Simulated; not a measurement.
**PtSe2 (1T monolayer): G0W0 under other settings**

Aim: change settings of a G0W0 run on PtSe2 (1T monolayer) and see what moves.

Program: an electronic-structure code. Level of theory: G0W0 on PBE, plane waves, PAW. Results are calculated unless marked as measured.

In doubt: GW ran without a cut-off Coulomb interaction for the vacuum (step 5), so the values of those runs are not to be relied on.

### Step 1. The structure

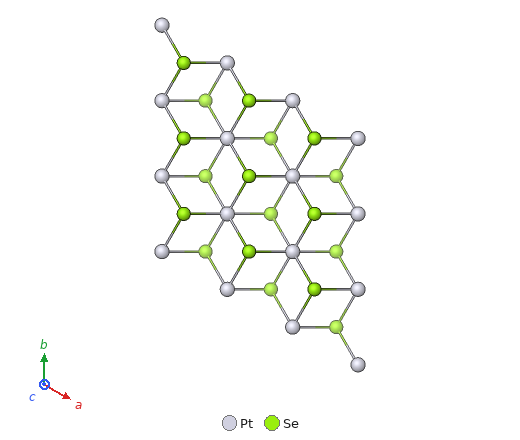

Start, viewed from above; platinum light grey, selenium green. 3×3×1 cells are drawn. Some periodic images of atoms are drawn too.

The cell holds 3 atoms: 1 Pt and 2 Se. Its edges and angles: a = 3.750 Å, b = 3.750 Å, c = 28.400 Å, α = 90.0°, β = 90.0°, γ = 120.0°. Vacuum lies along c.

The structure was relaxed with PBE. The runs that relaxed it are not among those shown. Spin-orbit coupling is left out unless a step names it. The default PAW set here is soft_2. Its files were made with PBE. The Coulomb interaction is cut off across the vacuum.

### Step 2. The base run: 6×6×1 mesh, 421 empty bands, screening to 66 eV

Now the one-shot GW correction: screening in the RPA, then the self-energy of the levels asked for.

Contents of input.yaml:

```yaml
crystal:
  lattice:
    - [3.7504907858, 0.0, 0.0]
    - [-1.8752453929, 3.2480202972, 0.0]
    - [0.0, 0.0, 28.4]
  atoms:
    - { symbol: Pt, position: [0.0, 0.0, 0.5] }
    - { symbol: Se, position: [0.3333333333, 0.6666666667, 0.5459659458] }
    - { symbol: Se, position: [0.6666666667, 0.3333333333, 0.4540340542] }
  periodic: [true, true, false]
kpoints:
  mp_grid: { grid: [6, 6, 1] }
hamiltonian:
  xc: pbe
scf:
  occupations: { method: fixed }
gw:
  n_empty_bands: 421
  ecut_chi: 66.0
  qp_bands: [v2, c2]
  qp_kpoints: band_edges
  screening: { model: contour_deformation }
```

The run is started by

```console
$ dft run input.yaml --threads 3 --pin off --max-ram 92160MiB --backend cuda --events-out ev --progress --plain --runs-dir out --devices 1 --max-vram 13GiB
```

Numbers of over 12 decimals in the logs are rounded to 6 here.

Output:

```text
GPUs: using 1 of 1 available (devices: 1).
Engine: dft, x86_64-unknown-linux-gnu
Pseudopotentials: kind: paw
Pseudopotential: Pt, paw, valence charge 18, recommended cutoff 420 eV (normal), Pt.paw
Pseudopotential: Se, paw, valence charge 16, recommended cutoff 420 eV (normal), Se.paw
Functional definition: PBE
  parameter kappa = 0.804
  parameter beta = 0.066725
  exchange = pbe_x(kappa = kappa, mu = beta*pi^2/3)
  correlation = pbe_c(beta = beta)
device memory: the entry about to start is reckoned to put 3.0 GiB on a device that reports 36.2 GiB free (of which the cap on the GPU budget leaves the run 13.0 GiB)
GPU FFT provider: cuFFT
GPU libraries: cuBLAS 13.8.2, cuFFT 12.4.0, cuSOLVER 12.3.4
Crystal: 3 atoms, lattice volume = 345.959 Å³
Basis set: ecut = 420 eV, 6803 PW (Γ)
Bands: 30, of which v1, the nominal top of the filled ones, is band 25 counted from 1 (24 counted from 0)
Symmetry: 12 space group operations
Space group: P-3m1 (ITA 164), of the structure as read, at distance tolerance 7.0e-5 Å
k-points: 7 of 36
Non-local potential: Pt, projectors of the file, l = 0: 3, l = 1: 2, l = 2: 2, l = 3: 1
Non-local potential: Se, projectors of the file, l = 0: 2, l = 1: 2, l = 2: 3, l = 3: 1
PAW form: soft (Blöchl's): semilocal exchange-correlation on the pseudo side does not see the compensation charge
PAW one-centre angular grid: Pt, 590 points (default); XC on 64 Gauss nodes
PAW one-centre angular grid: Se, 590 points (default); XC on 64 Gauss nodes
Initial density: superposition of atomic densities (neutral atoms: chi_scale 0, normalization atom), corrected by the library's trained network
Initial wavefunctions: pseudopotential atomic-orbital guess
GPU buffer pool allocated for 139968 grid points (all kernels)
GPU transforms: local potential and band sums: pruned to the plane-wave sphere, on 25×25×192
Functional: x = pbe(κ = 0.804, μ = 0.219515), c = pbe(β = 0.066725)
SCF iter   1: F=—  HF=-23462.364194 eV  |F-HF|=—  |Δ(HF+E_count)|=         —  Δρ=1.38e-3  dr2=6.61e-3  ethr=1.77e-3  ⟨swp⟩=6.6  Hψ=900  notcnv=0  defer=21
preconditioner: auto → Resta (q_TF=auto, 1.976 Å⁻¹)  ε∞=2.0  [insulator: Δε(μ)=1.683 eV  Ē_g=9.312 eV  n_scr=34 (ndim 8)  ℏωp=9.4 eV  f_vac=0.782  ε∞_Penn≈2.0  vacuum switching on, ρ_ref=6.3e-3 e/Å³]
SCF iter   2: F=—  HF=-23462.359274 eV  |F-HF|=—  |Δ(HF+E_count)|=   4.92e-3  Δρ=8.26e-4  dr2=3.84e-3  ethr=1.32e-5  ⟨swp⟩=4.4  Hψ=611  notcnv=0  defer=21
SCF iter   3: F=—  HF=-23462.358830 eV  |F-HF|=—  |Δ(HF+E_count)|=   4.44e-4  Δρ=4.14e-4  dr2=4.74e-4  ethr=7.68e-6  ⟨swp⟩=2.7  Hψ=292  notcnv=0  defer=21
SCF iter   4: F=—  HF=-23462.358965 eV  |F-HF|=—  |Δ(HF+E_count)|=   1.35e-4  Δρ=1.03e-4  dr2=2.24e-5  ethr=9.47e-7  ⟨swp⟩=3.0  Hψ=336  notcnv=0  defer=21
[...]
E_nonlocal   = -990.879413
  E_hartree    = 56346.850519
  E_xc         = -469.374997
  E_vxc        = -498.066510  (∫ρ·V_xc dr)
  E_paw        = -13277.735358  (= ΣΔE_a)
  E_vpaw       = 146.942739  (= ΣTr[D̂ρ^β])
  E_aug_tail   = -0.001003  (compensation charges beyond the density's cutoff)
  E_ewald      = 48127.439908
  E_smearing   = -0.000000  (= −TS)
  E_closure    = 0.000000  (closes the sum)
  Σ components = -23462.358992   (vs F -23462.358992, Δ=0.00e0)
--- Band table (eV; the first three rows and the last of 7) ---
  k-point 0: bands = [... 21 lower, -6.9170, -6.2779, -5.7466, -5.7466, -2.7844, -2.7844, -1.2104 (-1.2105°), -0.4597, ... 1 higher]
  k-point 1: bands = [... 21 lower, -7.6327, -5.9263, -5.8684, -5.8192, -4.0743, -3.0912, -0.3843 (-0.3853°), -0.0498, ... 1 higher]
  k-point 2: bands = [... 21 lower, -7.9547, -7.0553, -6.5793, -6.2521, -3.9458, -3.1328, -0.7342, 0.7748, ... 1 higher]
  k-point 6: bands = [... 21 lower, -8.1951, -7.8905, -6.6770, -6.6770, -3.9179, -3.9179, 0.3763, 2.4466, ... 1 higher]
  ° read free of the cell's end (the report's vacuum.weakly_bound_levels)
--- G₀W₀: contour deformation, 7 samples at zero and on the imaginary axis and 1 off it, 36 q-points, 421 empty bands' worth ---
  eigenvalues of the whole cell's RPA ε∞ on this k-mesh (on a slab, of 1 + 4πα/V) = 1.1644, 4.2689, 4.2689; static W/v taken at q = 0 is 0.453373
  gw.qp_kpoints: band_edges: 6 of 7 stored k-points solved, in 1 pass; an edge of the gap read off the rows below is read off those points alone
    valence top: of the k-points left out ik 3 came nearest to being solved in a further pass, in band 25 (counted from 1, as in the quasiparticle table): it holds the edge there only if its correction is more favourable than any solved in that band by at least 1.322 eV; those differ by 0.053 eV
    conduction bottom: of the k-points left out ik 3 came nearest to being solved in a further pass, in band 26 (counted from 1, as in the quasiparticle table): it holds the edge there only if its correction is more favourable than any solved in that band by at least 0.716 eV; those differ by 0.065 eV
    ik  band        ε_KS         Σx   Σc(E_QP)       V_xc       Z   E_QP_lin       E_QP  E_QP is
     0    24     -5.7466   -17.5991     1.3286   -15.9985  0.7102    -6.0214    -6.0185  root
     0    25     -5.7466   -17.5991     1.3286   -15.9985  0.7102    -6.0214    -6.0185  root
     0    26     -2.7844   -17.0472    -2.9482   -20.5968  0.6750    -2.1595    -2.1831  root
     0    27     -2.7844   -17.0472    -2.9482   -20.5968  0.6750    -2.1595    -2.1831  root
     1    24     -5.8684   -17.5969     1.6750   -15.5869  0.7008    -6.2083    -6.2034  root
     1    25     -5.8192   -19.4455     1.7581   -17.4121  0.7099    -6.0974    -6.0944  root
     1    26     -4.0743   -16.1093    -2.4322   -19.0849  0.7182    -3.5188    -3.5309  root
     1    27     -3.0912   -16.3841    -2.9704   -19.9503  0.6881    -2.4666    -2.4952  root
[...]
6    24     -6.6770   -25.1476     3.4833   -21.3767  0.6841    -6.9692    -6.9647  root
     6    25     -6.6770   -25.1476     3.4833   -21.3767  0.6841    -6.9692    -6.9647  root
     6    26     -3.9179   -15.7898    -2.8387   -19.1964  0.7064    -3.3351    -3.3500  root
     6    27     -3.9179   -15.7898    -2.8387   -19.1964  0.7064    -3.3351    -3.3500  root
[key lines of the parts left out:]
SCF converged after 6 iterations
Free energy (F): -23462.358992 eV
Fermi energy:    -5.746598 eV
```

Run time: 23 s. Hardware: 1 × NVIDIA H100 80GB HBM3 (shared by 6 runs) with 3 threads of AMD EPYC 7R13 (Zen 3), shared host; peak memory 1.7 GiB; 33 s of CPU time.

Numbers from this step:

| Quantity | Value |
| --- | --- |
| bands summed | 446 |
| plane waves in the screening matrix | 451 |
| q-points in the mesh | 36 |
| G0W0 gap on the mesh | 2.488 eV |
| k of the valence top | 0, 0, 0 |
| k of the conduction bottom | 0, 0.1667, 0 |
| starting gap on the mesh | 1.672 eV |
| Z at the valence top | 0.7102 |
| Z at the conduction bottom | 0.7182 |
| least direct G0W0 gap on the computed points | 2.564 eV |

The gap on the mesh goes from 1.67 eV to 2.49 eV, a correction of +0.82 eV. Between the two edge states, bare exchange in place of the xc potential would open the gap by 4.58 eV, and correlation takes back 3.76 eV.

### Step 3. Variant: frequency model

input.yaml, as its differences from that of step 2:

```diff
@@ -21,2 +21,2 @@
   qp_kpoints: band_edges
-  screening: { model: contour_deformation }
+  screening: { model: godby_needs }
```

Output:

```text
GPUs: using 1 of 1 available (devices: 1).
[...]
GPU FFT provider: cuFFT
GPU libraries: cuBLAS 13.8.2, cuFFT 12.4.0, cuSOLVER 12.3.4
Crystal: 3 atoms, lattice volume = 345.959 Å³
Basis set: ecut = 420 eV, 6803 PW (Γ)
Bands: 30, of which v1, the nominal top of the filled ones, is band 25 counted from 1 (24 counted from 0)
[... 1 set-up line as in the run before ...]
[...]
k-points: 7 of 36
[...]
GPU buffer pool allocated for 139968 grid points (all kernels)
[...]
SCF iter   1: F=—  HF=-23462.364194 eV  |F-HF|=—  |Δ(HF+E_count)|=         —  Δρ=1.38e-3  dr2=6.61e-3  ethr=1.77e-3  ⟨swp⟩=6.6  Hψ=900  notcnv=0  defer=21
[...]
SCF iter   6: F=-23462.358992 eV  HF=-23462.358992 eV  |F-HF|=1.04e-7  |Δ(HF+E_count)|=   1.63e-6  Δρ=2.67e-6  dr2=3.67e-8  ethr=2.00e-10  ⟨swp⟩=18.7  Hψ=1406  notcnv=0
SCF 1 converged in 6 iterations: F = -23462.358992 eV  dr2 = 3.67e-8
[...]
0    24     -5.7466   -17.5991     1.2761   -15.9985  0.7798    -6.0718    -6.0710  root
     0    25     -5.7466   -17.5991     1.2761   -15.9985  0.7798    -6.0718    -6.0710  root
     0    26     -2.7844   -17.0472    -2.7448   -20.5968  0.7798    -1.9771    -1.9797  root
     0    27     -2.7844   -17.0472    -2.7448   -20.5968  0.7798    -1.9771    -1.9797  root
     1    24     -5.8684   -17.5969     1.6054   -15.5869  0.7801    -6.2742    -6.2730  root
     1    25     -5.8192   -19.4455     1.7169   -17.4121  0.7808    -6.1364    -6.1356  root
     1    26     -4.0743   -16.1093    -2.3599   -19.0849  0.7898    -3.4560    -3.4586  root
     1    27     -3.0912   -16.3841    -2.8008   -19.9503  0.7811    -2.3226    -2.3256  root
[...]
6    24     -6.6770   -25.1476     3.4399   -21.3767  0.7771    -7.0088    -7.0080  root
     6    25     -6.6770   -25.1476     3.4399   -21.3767  0.7771    -7.0088    -7.0080  root
     6    26     -3.9179   -15.7898    -2.7430   -19.1964  0.7849    -3.2511    -3.2544  root
     6    27     -3.9179   -15.7898    -2.7430   -19.1964  0.7849    -3.2511    -3.2544  root
[key lines of the parts left out:]
SCF converged after 6 iterations
Free energy (F): -23462.358992 eV
Fermi energy:    -5.746598 eV
```

Run time: 26 s. Hardware: 1 × NVIDIA H100 80GB HBM3 (shared by 6 runs) with 3 threads; peak memory 2.2 GiB; 46 s of CPU time.

The G0W0 gap on the mesh is 2.612 eV.

Against the base:

```
        setting                 base       variant
frequency model  contour deformation  plasmon pole
```

```
                                    quantity  variant   base
                    starting gap on the mesh    1.672  1.672
                        G0W0 gap on the mesh    2.612  2.488
least direct G0W0 gap on the computed points    2.677  2.564
                        Z at the valence top    0.780  0.710
                  Z at the conduction bottom    0.790  0.718
```

### Step 4. Variant: taller cell

The cell differs from the one that the last finished run ended in (c 28.400 → 40.400 Å).

Contents of input.yaml:

```yaml
crystal:
  lattice:
    - [3.7504907858, 0.0, 0.0]
    - [-1.8752453929, 3.2480202972, 0.0]
    - [0.0, 0.0, 40.4]
  atoms:
    - { symbol: Pt, position: [0.0, 0.0, 0.5] }
    - { symbol: Se, position: [0.3333333333, 0.6666666667, 0.5323126946] }
    - { symbol: Se, position: [0.6666666667, 0.3333333333, 0.4676873054] }
  periodic: [true, true, false]
kpoints:
  mp_grid: { grid: [6, 6, 1] }
hamiltonian:
  xc: pbe
scf:
  occupations: { method: fixed }
gw:
  n_empty_bands: 599
  ecut_chi: 66.0
  qp_bands: [v2, c2]
  qp_kpoints: band_edges
  screening: { model: contour_deformation }
```

Output:

```text
GPUs: using 1 of 1 available (devices: 1).
[...]
GPU FFT provider: cuFFT
GPU libraries: cuBLAS 13.8.2, cuFFT 12.4.0, cuSOLVER 12.3.4
Crystal: 3 atoms, lattice volume = 492.139 Å³
Basis set: ecut = 420 eV, 9675 PW (Γ)
Bands: 30, of which v1, the nominal top of the filled ones, is band 25 counted from 1 (24 counted from 0)
[... 1 set-up line as in the run before ...]
[...]
k-points: 7 of 36
[...]
GPU buffer pool allocated for 209952 grid points (all kernels)
[...]
SCF iter   1: F=—  HF=-23462.365871 eV  |F-HF|=—  |Δ(HF+E_count)|=         —  Δρ=1.17e-3  dr2=6.96e-3  ethr=1.77e-3  ⟨swp⟩=6.3  Hψ=896  notcnv=0  defer=21
[...]
SCF iter   7: F=-23462.359026 eV  HF=-23462.359026 eV  |F-HF|=1.17e-8  |Δ(HF+E_count)|=   1.70e-9  Δρ=1.38e-6  dr2=1.19e-8  ethr=2.00e-10  ⟨swp⟩=23.0  Hψ=1158  notcnv=0
SCF 1 converged in 7 iterations: F = -23462.359026 eV  dr2 = 1.19e-8
[...]
0    24     -5.7466   -17.5990     1.3259   -15.9985  0.7102    -6.0242    -6.0213  root
     0    25     -5.7466   -17.5990     1.3259   -15.9985  0.7102    -6.0242    -6.0213  root
     0    26     -2.7845   -17.0472    -2.9504   -20.5967  0.6750    -2.1618    -2.1853  root
     0    27     -2.7845   -17.0472    -2.9504   -20.5967  0.6750    -2.1618    -2.1853  root
     1    24     -5.8684   -17.5952     1.6731   -15.5855  0.7008    -6.2099    -6.2049  root
     1    25     -5.8192   -19.4454     1.7555   -17.4121  0.7099    -6.1001    -6.0970  root
     1    26     -4.0743   -16.1093    -2.4339   -19.0849  0.7182    -3.5207    -3.5327  root
     1    27     -3.0912   -16.3840    -2.9723   -19.9503  0.6880    -2.4688    -2.4972  root
[...]
6    24     -6.6771   -25.1475     3.4816   -21.3766  0.6841    -6.9708    -6.9663  root
     6    25     -6.6771   -25.1475     3.4816   -21.3766  0.6841    -6.9708    -6.9663  root
     6    26     -3.9179   -15.7898    -2.8401   -19.1963  0.7064    -3.3366    -3.3515  root
     6    27     -3.9179   -15.7898    -2.8401   -19.1963  0.7064    -3.3366    -3.3515  root
[key lines of the parts left out:]
SCF converged after 7 iterations
Free energy (F): -23462.359026 eV
Fermi energy:    -5.746603 eV
```

Elapsed: 40 s, on 1 × NVIDIA H100 80GB HBM3 (shared by 6 runs) with 3 threads; peak memory 2.5 GiB; 54 s of CPU time.

The G0W0 gap on the mesh is 2.489 eV.

Against the base:

```
        setting  base  variant
    empty bands   421      599
cell height (Å)  28.4     40.4
```

```
                                    quantity  variant   base
                    starting gap on the mesh    1.672  1.672
                        G0W0 gap on the mesh    2.489  2.488
least direct G0W0 gap on the computed points    2.564  2.564
                        Z at the valence top    0.710  0.710
                  Z at the conduction bottom    0.718  0.718
```

### Step 5. Variant: repeated sheets, Coulomb interaction not cut

The cell differs from the one that the last finished run ended in (c 40.400 → 14.600 Å).

Contents of input.yaml:

```yaml
crystal:
  lattice:
    - [3.7504907858, 0.0, 0.0]
    - [-1.8752453929, 3.2480202972, 0.0]
    - [0.0, 0.0, 14.6]
  atoms:
    - { symbol: Pt, position: [0.0, 0.0, 0.5] }
    - { symbol: Se, position: [0.3333333333, 0.6666666667, 0.5894132097] }
    - { symbol: Se, position: [0.6666666667, 0.3333333333, 0.4105867903] }
  periodic: [true, true, true]
kpoints:
  mp_grid: { grid: [6, 6, 1] }
hamiltonian:
  xc: pbe
scf:
  occupations: { method: fixed }
gw:
  n_empty_bands: 216
  ecut_chi: 66.0
  qp_bands: [v2, c2]
  qp_kpoints: band_edges
  screening: { model: contour_deformation }
```

Output:

```text
GPUs: using 1 of 1 available (devices: 1).
[...]
GPU FFT provider: cuFFT
GPU libraries: cuBLAS 13.8.2, cuFFT 12.4.0, cuSOLVER 12.3.4
Crystal: 3 atoms, lattice volume = 177.852 Å³
Basis set: ecut = 420 eV, 3517 PW (Γ)
Bands: 30, of which v1, the nominal top of the filled ones, is band 25 counted from 1 (24 counted from 0)
[... 1 set-up line as in the run before ...]
[...]
k-points: 7 of 36
[...]
GPU buffer pool allocated for 72900 grid points (all kernels)
[...]
SCF iter   1: F=—  HF=-23462.359744 eV  |F-HF|=—  |Δ(HF+E_count)|=         —  Δρ=1.92e-3  dr2=6.79e-3  ethr=1.77e-3  ⟨swp⟩=5.0  Hψ=767  notcnv=0  defer=20
[...]
SCF iter   7: F=-23462.358983 eV  HF=-23462.358983 eV  |F-HF|=1.33e-8  |Δ(HF+E_count)|=   7.44e-8  Δρ=2.37e-6  dr2=1.25e-8  ethr=2.00e-10  ⟨swp⟩=11.3  Hψ=799  notcnv=0
SCF 1 converged in 7 iterations: F = -23462.358983 eV  dr2 = 1.25e-8
[...]
0    24      0.3722   -17.6276     1.4280   -15.9985  0.7150     0.1697     0.1711  root
     0    25      0.3722   -17.6276     1.4280   -15.9985  0.7150     0.1697     0.1711  root
     0    26      3.3343   -17.0214    -2.9896   -20.5967  0.6793     3.9412     3.9200  root
     0    27      3.3343   -17.0214    -2.9896   -20.5967  0.6793     3.9412     3.9200  root
     1    24      0.2504   -17.6166     1.7665   -15.5854  0.7051    -0.0170    -0.0143  root
     1    25      0.2996   -19.4681     1.8555   -17.4121  0.7147     0.0978     0.0992  root
     1    26      2.0445   -16.0976    -2.4642   -19.0850  0.7231     2.5774     2.5677  root
     1    27      3.0276   -16.3619    -3.0084   -19.9503  0.6925     3.6325     3.6076  root
[...]
6    24     -0.5582   -25.1629     3.5794   -21.3767  0.6885    -0.7670    -0.7650  root
     6    25     -0.5582   -25.1629     3.5794   -21.3767  0.6885    -0.7670    -0.7650  root
     6    26      2.2009   -15.7693    -2.8793   -19.1963  0.7110     2.7609     2.7486  root
     6    27      2.2009   -15.7693    -2.8793   -19.1963  0.7110     2.7609     2.7486  root
[key lines of the parts left out:]
SCF converged after 7 iterations
Free energy (F): -23462.358983 eV
Fermi energy:    0.372202 eV
```

It took 7.1 s on 1 × NVIDIA H100 80GB HBM3 (shared by 6 runs) with 3 threads; peak memory 1.2 GiB.

Against the base:

```
        setting               base  variant
    empty bands                421      216
cell height (Å)               28.4     14.6
Coulomb cut-off  across the vacuum     none
```

```
                                    quantity  variant   base
                    starting gap on the mesh    1.672  1.672
                        G0W0 gap on the mesh    2.397  2.488
least direct G0W0 gap on the computed points    2.469  2.564
                        Z at the valence top    0.715  0.710
                  Z at the conduction bottom    0.723  0.718
```

### Step 6. Summary of results

| Quantity | Value |
| --- | --- |
| base | 2.49 eV, 23 s |
| frequency model | 2.61 eV, 26 s |
| taller cell | 2.49 eV, 40 s |
| repeated sheets, Coulomb interaction not cut | 2.40 eV, 7.1 s |

In words: Frequency model: the gap moves by +0.12 eV. Taller cell: the gap moves by +0.001 eV. The variant differs from the base in empty bands and cell height together, so the change can't be laid to one of them. Repeated sheets, Coulomb interaction not cut: the gap moves by −0.09 eV and the time by a factor of 0.31; such settings are too crude to quote. The variant differs from the base in empty bands, cell height and Coulomb cut-off together, so the change can't be laid to one of them. All runs here use a coarse mesh and modest cutoffs; they test settings and are not final values. The mesh in the plane is coarse for a sheet; gap and any exciton binding can still move on denser ones. The runs have no spin polarisation. For a closed low-spin shell that is the natural state; where a d or f shell is open it is a constraint, and the gap is then not the crystal's own. With d states at the gap, one-shot GW leans hard on its start. The many-body steps are scalar-relativistic: spin-orbit coupling is not in them.

[Paths, hosts, dates, memory and timing lines, banners, echoed tables and standing remarks are left out of the program output.]

[Logs are printed without paths, hosts, clocks, repeated set-up lines and the standing remarks that a program may print on its own settings, such as how far it seeks lower states.]

[Runs of the session that timed out or met a known fault of the program may be left out.]

[Cells called generated may have been cut or substituted from an entry of the Crystallography Open Database or the Materials Project.]

[Hosts, paths, dates, database ids (printed as entryN), source tags and the programs' standing remarks are cut or masked in the printed files.]
